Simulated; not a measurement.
## Geometry relaxation of BH3ClO

BH3ClO, multiplicity 2, computed with UKS PBE0-D4/def2-SVP.

The input holds or restrains some coordinates. It belongs to a series of runs on one base structure; here: pulled along the bonds that form and break, towards end A. Figures and captions count atoms from 1; the log counts them from 0 in places.

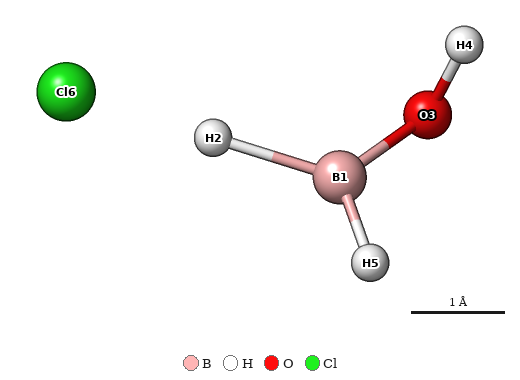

**Figure 1.** The input geometry (ball-and-stick view, seen at a tilt; atoms are numbered from 1 in the order of the input). Bond lengths as drawn: B–H 1.19 to 1.44 Å, B–O 1.41 Å and H–O 1.01 Å.

## Input
```yaml
crystal:
  periodic: [false, false, false]
  atoms:
    - { symbol: B, position_ang: [0.0, 0.0, 0.0] }
    - { symbol: H, position_ang: [0.0, 0.0, 1.44] }
    - { symbol: O, position_ang: [1.2211, 0.0, -0.705] }
    - { symbol: H, position_ang: [1.5209, -0.9519, -0.8599] }
    - { symbol: H, position_ang: [-1.0305, 0.0, -0.595] }
    - { symbol: Cl, position_ang: [0.0, 0.0, 3.11] }
magnetization:
  spin_polarized: true
  initial_magnetization: 1
basis:
  gaussian: { orbitals: def2-SVP }
hamiltonian:
  xc: pbe0
  dispersion: d4
relax:
  f_tol: 0.15
  max_steps: 25
  restrain:
    - { distance: [1, 5], at: 2.57, k: 30.0 }
    - { distance: [0, 1], at: 1.19, k: 30.0 }
```

Launched with:
```bash
dft run input.yaml --threads 1 --pin off --max-ram 2048MiB --backend cpu --events-out ev --progress --plain --runs-dir out
```

## Log
```
The last accepted step is kept in [file] (removed where the run ends without a failure and the disk answers)
Engine: dft, x86_64-unknown-linux-gnu
Functional definition: PBE0
  parameter a = 0.25
  parameter kappa = 0.804
  parameter beta = 0.06672455060314922
  exchange = (1 - a)*pbe_x(kappa = kappa, mu = beta*pi^2/3) + a*exact_x
  correlation = pbe_c(beta = beta)
639 factors; integrals over basis functions are off by at most 3.8e-4 eV
mean field evaluation 1: about -15277.3191 eV, gradient 2.7e1 eV
mean field evaluation 2: about -15270.8887 eV, gradient 4.9e1 eV
mean field evaluation 4: about -15279.9173 eV, gradient 1.2e0 eV
mean field evaluation 8: about -15279.9514 eV, gradient 4.0e-2 eV
mean field evaluation 16: about -15279.9514 eV, gradient 2.7e-5 eV
mean field -15279.95138113 eV, -561.5278561336 hartree, gradient 1.2e-5 eV, S^2 0.756238; 0 other end points of the search recorded, 0 dependent functions left out
the calculation of the forces begins
reference -15279.95140158 eV, -561.5278568852 hartree; 17, 16 occupied and 44, 45 virtual orbitals, 639 factors
relax step   1: F+E_penalty+E_count = -15280.00803991 eV  Δ(F+E_penalty+E_count) = +0.000e0 eV  max|allowed force component| = 2.629e0 eV/Å  E_restraint = 13.08750000 eV  max|allowed force component, restraints' pulls added| = 3.496e1 eV/Å  Δτ_max = 0.0000 Å  (31 SCF iters, accepted)
  distance H 1 - Cl 5 = 1.6700 Å
  distance B 0 - H 1 = 1.4400 Å
these checks for a lower state are left out or cut short: starts, cluster_reference, orbital_swaps, neighbouring_geometries, increment
639 factors; integrals over basis functions are off by at most 3.9e-4 eV
mean field -15280.01969928 eV, -561.5303667790 hartree, gradient 6.9e-6 eV, S^2 0.753804; 0 other end points of the search recorded, 0 dependent functions left out
[... from here on the field's lines of each further geometry are left out, up to the last ...]
relax step   2: F+E_penalty+E_count = -15280.06791830 eV  Δ(F+E_penalty+E_count) = -5.988e-2 eV  max|allowed force component| = 1.355e0 eV/Å  E_restraint = 4.06692230 eV  max|allowed force component, restraints' pulls added| = 1.701e1 eV/Å  Δτ_max = 0.1950 Å  (47 SCF iters, accepted)
relax step   3: F+E_penalty+E_count = -15279.89376746 eV  Δ(F+E_penalty+E_count) = +1.742e-1 eV  max|allowed force component| = 2.402e0 eV/Å  E_restraint = 0.52401690 eV  max|allowed force component, restraints' pulls added| = 5.164e0 eV/Å  Δτ_max = 0.1948 Å  (60 SCF iters, accepted)
relax step   4: F+E_penalty+E_count = -15279.92037402 eV  Δ(F+E_penalty+E_count) = -2.661e-2 eV  max|allowed force component| = 7.805e-1 eV/Å  E_restraint = 0.00737351 eV  max|allowed force component, restraints' pulls added| = 8.235e-1 eV/Å  Δτ_max = 0.1879 Å  (57 SCF iters, accepted)
relax step   5: F+E_penalty+E_count = -15279.91839338 eV  Δ(F+E_penalty+E_count) = +1.981e-3 eV  max|allowed force component| = 9.872e-1 eV/Å  E_restraint = 0.00943798 eV  max|allowed force component, restraints' pulls added| = 1.003e0 eV/Å  Δτ_max = 0.1177 Å  (93 SCF iters, rejected (line search))
relax step   6: F+E_penalty+E_count = -15279.95324545 eV  Δ(F+E_penalty+E_count) = -3.287e-2 eV  max|allowed force component| = 8.676e-1 eV/Å  E_restraint = 0.00634046 eV  max|allowed force component, restraints' pulls added| = 8.676e-1 eV/Å  Δτ_max = 0.0568 Å  (54 SCF iters, accepted)
relax step   7: F+E_penalty+E_count = -15280.01924766 eV  Δ(F+E_penalty+E_count) = -6.600e-2 eV  max|allowed force component| = 7.504e-1 eV/Å  E_restraint = 0.00603666 eV  max|allowed force component, restraints' pulls added| = 7.632e-1 eV/Å  Δτ_max = 0.1000 Å  (58 SCF iters, accepted)
relax step   8: F+E_penalty+E_count = -15280.18143298 eV  Δ(F+E_penalty+E_count) = -1.622e-1 eV  max|allowed force component| = 1.867e0 eV/Å  E_restraint = 0.00627223 eV  max|allowed force component, restraints' pulls added| = 1.867e0 eV/Å  Δτ_max = 0.1500 Å  (59 SCF iters, accepted)
relax step   9: F+E_penalty+E_count = -15280.48394022 eV  Δ(F+E_penalty+E_count) = -3.025e-1 eV  max|allowed force component| = 8.671e-1 eV/Å  E_restraint = 0.00372221 eV  max|allowed force component, restraints' pulls added| = 8.671e-1 eV/Å  Δτ_max = 0.2000 Å  (99 SCF iters, accepted)
relax step  10: F+E_penalty+E_count = -15280.51565262 eV  Δ(F+E_penalty+E_count) = -3.171e-2 eV  max|allowed force component| = 1.011e0 eV/Å  E_restraint = 0.00252978 eV  max|allowed force component, restraints' pulls added| = 1.011e0 eV/Å  Δτ_max = 0.2000 Å  (93 SCF iters, accepted)
relax step  11: F+E_penalty+E_count = -15280.56634082 eV  Δ(F+E_penalty+E_count) = -5.069e-2 eV  max|allowed force component| = 8.630e-1 eV/Å  E_restraint = 0.00265332 eV  max|allowed force component, restraints' pulls added| = 8.293e-1 eV/Å  Δτ_max = 0.0895 Å  (54 SCF iters, accepted)
the calculation of the forces begins
reference -15280.54148779 eV, -561.5495421532 hartree; 17, 16 occupied and 44, 45 virtual orbitals, 639 factors
relax step  12: F+E_penalty+E_count = -15280.58372216 eV  Δ(F+E_penalty+E_count) = -1.738e-2 eV  max|allowed force component| = 6.524e-1 eV/Å  E_restraint = 0.00422777 eV  max|allowed force component, restraints' pulls added| = 5.848e-2 eV/Å  Δτ_max = 0.0388 Å  (98 SCF iters, accepted)
  distance H 1 - Cl 5 = 2.5607 Å
  distance B 0 - H 1 = 1.2040 Å
639 factors; integrals over basis functions are off by at most 3.8e-4 eV
mean field evaluation 160: about -15280.5409 eV, gradient 4.9e-2 eV
mean field evaluation 192: about -15280.5295 eV, gradient 1.2e0 eV
```

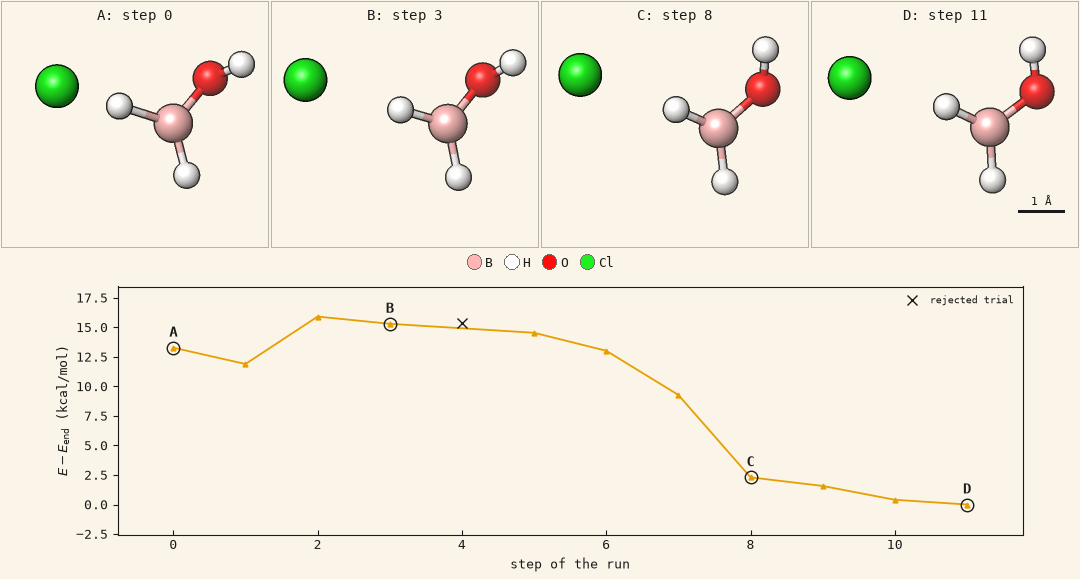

**Figure 2.** Frames of the restrained relaxation (ball-and-stick view, seen at a tilt) above the curves, on which the letters mark them (the first geometry is step 0 here and step 1 in the log).

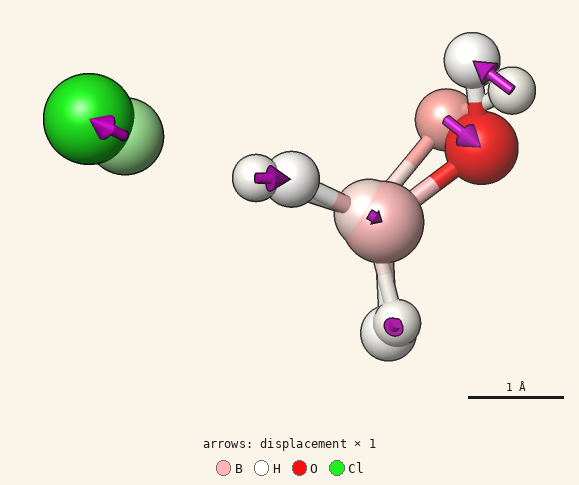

**Figure 3.** Start (faint) and end (solid) with the displacements as pink arrows, at true length (ball-and-stick view, seen at a tilt). The two geometries are laid on each other by the best rigid fit. After 11 geometry steps the energy has fallen by 13.3 kcal/mol. The largest force component goes from 2.6 to 0.65 eV/Å. The line search rejected the trial step at point 4 (counted from 0) and went back. The largest moves after the best rigid fit, 0.54 Å, are those of O3 and H4. Largest moves by element: H 0.54 Å, O 0.54 Å, Cl 0.50 Å, B 0.17 Å. Among the contacts that change: B1–H2 1.440 → 1.204 Å, B1–O3 1.410 → 1.340 Å, O3–H4 1.010 → 0.964 Å, B1–H5 1.190 → 1.207 Å. Among the angles that change: B1–O3–H4 109.5° → 114.4°, O3–B1–H5 120.0° → 117.8°. (Atoms are counted from 1 in the order of the input.)

```
mean field -15280.54146620 eV, -561.5495413600 hartree, gradient 1.5e-7 eV, S^2 0.752421; 5 other end points of the search recorded, 0 dependent functions left out
the calculation of the forces begins
reference -15280.54148779 eV, -561.5495421532 hartree; 17, 16 occupied and 44, 45 virtual orbitals, 639 factors
Total energy: -15280.58374374 eV, -561.5510950309 hartree
Atom 0 at    -0.052603    -0.056622    -0.148261 Å, force    -0.002867    -0.017973    -0.457667 eV/Å
Atom 1 at     0.088658    -0.063060     1.047379 Å, force     0.040083     0.005126     0.652350 eV/Å
Atom 2 at     0.958780    -0.398078    -0.958193 Å, force    -0.001393    -0.000423     0.017253 eV/Å
Atom 3 at     1.772145    -0.638894    -0.500697 Å, force    -0.027111     0.010007     0.006622 eV/Å
Atom 4 at    -1.101130     0.254552    -0.657804 Å, force    -0.016852     0.007031     0.002133 eV/Å
Atom 5 at     0.045651    -0.049798     3.607676 Å, force     0.008139    -0.003768    -0.220693 eV/Å
Dipole moment:     0.314651    -0.095574    -0.036806 e Å
```

## Trajectory as extended XYZ (Å, eV, eV/Å), 12 frames, from step=1 to step=12
```
6
Properties=species:S:1:pos:R:3:forces:R:3 step=1 energy=-15280.00804
B     0.0000    0.0000    0.0000    2.6289   0.0205  -0.4812
H     0.0000    0.0000    1.4400    0.0179   0.0480  -0.4602
O     1.2211    0.0000   -0.7050   -1.6768  -2.0143   1.2676
H     1.5209   -0.9519   -0.8599   -0.3400   1.8848   0.2530
H    -1.0305    0.0000   -0.5950   -0.6371   0.0808   0.0303
Cl    0.0000    0.0000    3.1100    0.0071  -0.0197  -0.6096
6
Properties=species:S:1:pos:R:3:forces:R:3 step=2 energy=-15280.06792
B     0.0140   -0.0016   -0.0068    1.2946   0.0183  -0.6984
H     0.0009    0.0008    1.2450    0.0540   0.0556   0.3579
O     1.2126   -0.0123   -0.6962   -0.9422  -1.3550   0.6798
H     1.5189   -0.9398   -0.8573   -0.1031   1.2083   0.1078
H    -1.0350    0.0014   -0.5925   -0.3110   0.0835  -0.0327
Cl    0.0001   -0.0003    3.2979    0.0077  -0.0107  -0.4144
6
Properties=species:S:1:pos:R:3:forces:R:3 step=3 energy=-15279.89377
B     0.0191   -0.0022   -0.0462    0.3099   0.0169  -1.6177
H     0.0036    0.0030    1.1058    0.0002   0.0838   2.4022
O     1.2075   -0.0269   -0.6994   -0.2324  -0.5622  -0.0344
H     1.5234   -0.9291   -0.8585    0.2032   0.3822  -0.0811
H    -1.0420    0.0040   -0.6043   -0.2870   0.0849  -0.3416
Cl   -0.0001   -0.0008    3.4928    0.0061  -0.0056  -0.3274
6
Properties=species:S:1:pos:R:3:forces:R:3 step=4 energy=-15279.92037
B     0.0118   -0.0534   -0.0861   -0.1348   0.7805  -0.3509
H     0.0033    0.0342    1.1205   -0.0023  -0.1957   0.7510
O     1.1924   -0.0475   -0.7501   -0.2163  -0.6676  -0.0511
H     1.5717   -0.9215   -0.9043    0.2539   0.2536  -0.0365
H    -1.0561    0.0325   -0.6702    0.0936  -0.1660  -0.0163
Cl   -0.0116    0.0038    3.6802    0.0059  -0.0047  -0.2961
6
Properties=species:S:1:pos:R:3:forces:R:3 step=5 energy=-15279.91839 accepted=F
B     0.0038    0.0619   -0.1085    0.1392  -0.9872  -0.5317
H     0.0093    0.0365    1.1060    0.0012   0.2173   0.5968
O     1.1727   -0.0608   -0.7965   -0.3732  -0.5197  -0.0833
H     1.5812   -0.9457   -0.7969    0.0026   0.7607   0.2131
H    -1.0740   -0.0074   -0.6928    0.2262   0.5258   0.0917
Cl    0.0186   -0.0363    3.6788    0.0039   0.0031  -0.2867
6
Properties=species:S:1:pos:R:3:forces:R:3 step=6 energy=-15279.95325
B     0.0083   -0.0085   -0.0943    0.0351   0.0599  -0.5045
H     0.0115    0.0284    1.1146    0.0214  -0.0563   0.7138
O     1.1766   -0.0648   -0.7833   -0.8676   0.4472  -0.0030
H     1.5802   -0.9191   -0.8482    0.7080  -0.6034   0.0531
H    -1.0632    0.0234   -0.6761    0.0971   0.1548   0.0271
Cl   -0.0019   -0.0113    3.6774    0.0060  -0.0023  -0.2865
6
Properties=species:S:1:pos:R:3:forces:R:3 step=7 energy=-15280.01925
B    -0.0070    0.0396   -0.1053    0.3257  -0.7504  -0.7224
H     0.0185    0.0138    1.1043    0.0505   0.0449   0.6512
O     1.1347   -0.0889   -0.8380   -0.5578  -0.5281  -0.1058
H     1.6307   -0.9204   -0.7619    0.0845   0.7065   0.3597
H    -1.0813    0.0333   -0.6832    0.0916   0.5278   0.0897
Cl    0.0158   -0.0294    3.6742    0.0055  -0.0007  -0.2724
6
Properties=species:S:1:pos:R:3:forces:R:3 step=8 energy=-15280.18143
B    -0.0242    0.0387   -0.1215    0.4087  -0.8107  -0.9558
H     0.0298   -0.0154    1.0866    0.1183  -0.0188   0.5499
O     1.0741   -0.1434   -0.9134    0.1689  -1.6404   0.6131
H     1.7000   -0.8779   -0.6358   -0.8632   1.8669  -0.0937
H    -1.1066    0.0884   -0.6815    0.1620   0.6047   0.1325
Cl    0.0386   -0.0422    3.6557    0.0053  -0.0017  -0.2461
6
Properties=species:S:1:pos:R:3:forces:R:3 step=9 energy=-15280.48394
B    -0.0744   -0.0096   -0.1530    0.7397  -0.5317  -0.5301
H     0.0192   -0.0775    1.0465   -0.1008  -0.0065   0.6792
O     1.0174   -0.2755   -0.9087   -0.0009  -0.6087   0.1787
H     1.7743   -0.7512   -0.5001   -0.8015   0.8671  -0.0869
H    -1.1295    0.2068   -0.7051    0.1649   0.2841  -0.0055
Cl    0.1045   -0.0449    3.6105   -0.0014  -0.0044  -0.2354
6
Properties=species:S:1:pos:R:3:forces:R:3 step=10 energy=-15280.51565
B    -0.0314   -0.0725   -0.1576    0.4988  -0.2819  -0.7499
H     0.0354   -0.0728    1.0420    0.5018  -0.0803   0.6937
O     0.9674   -0.4445   -1.0031   -0.5199   0.4601   1.0112
H     1.7829   -0.5996   -0.5088    0.0136  -0.1887  -0.1822
H    -1.0758    0.2761   -0.5881   -0.5030   0.0961  -0.5503
Cl    0.0330   -0.0386    3.6057    0.0087  -0.0051  -0.2225
6
Properties=species:S:1:pos:R:3:forces:R:3 step=11 energy=-15280.56634
B    -0.0394   -0.0661   -0.1420   -0.8630   0.3900  -0.0041
H     0.0991   -0.0650    1.0497    0.0675  -0.0727   0.7890
O     0.9542   -0.3716   -0.9530    0.8130  -0.4026  -0.6242
H     1.7759   -0.6575   -0.5345   -0.1155   0.1232   0.0229
H    -1.1002    0.2483   -0.6395    0.0863  -0.0323   0.0463
Cl    0.0218   -0.0400    3.6094    0.0117  -0.0056  -0.2299
6
Properties=species:S:1:pos:R:3:forces:R:3 step=12 energy=-15280.58372
B    -0.0526   -0.0566   -0.1483   -0.0029  -0.0180  -0.4577
H     0.0887   -0.0631    1.0474    0.0401   0.0051   0.6523
O     0.9588   -0.3981   -0.9582   -0.0014  -0.0004   0.0173
H     1.7721   -0.6389   -0.5007   -0.0271   0.0100   0.0066
H    -1.1011    0.2546   -0.6578   -0.0169   0.0070   0.0021
Cl    0.0457   -0.0498    3.6077    0.0081  -0.0038  -0.2207
```

## Results in brief

- outcome: converged under the restraints of the input
- total energy: −15280.5837 eV
- mean-field energy: −15280.5415 eV
- ⟨S²⟩: 0.752
- largest force (length of the vector) at the end, held atoms and coordinates included: 0.654 eV/Å
- hardware: 1 thread of AMD EPYC (Zen 3), 192 GiB of memory available, shared host
- wall time: 46 s
- peak memory: 0.16 GiB
